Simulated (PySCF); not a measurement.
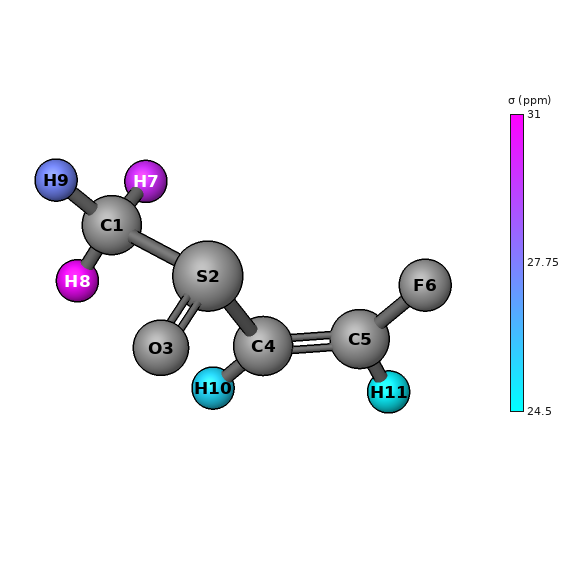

Atoms are coloured by their isotropic NMR shieldings (H only, the others grey). Geometry: a frame of a GFN2-xTB molecular-dynamics simulation, not a minimum. Method: GIAO PBE0/pcSseg-1 NMR shielding, non-relativistic, gas phase (PySCF 2.14.0).

**Which H atom is the most shielded (lowest chemical shift)?**

H8 (30.74 ppm).

**Which H atom is the least shielded (highest chemical shift)?**

H11 (24.82 ppm).

**How wide is the range of H shifts?**

5.92 ppm.

Give the isotropic NMR shieldings of the H atoms atom by atom.

```
atom  σ (ppm)
  H7    29.86
  H8    30.74
  H9    27.52
 H10    25.39
 H11    24.82
```

Time and hardware: the PBE0/pcSseg-1 NMR shielding run behind this (11 atoms in its input) took 44 s of wall time on one thread (processor not recorded).
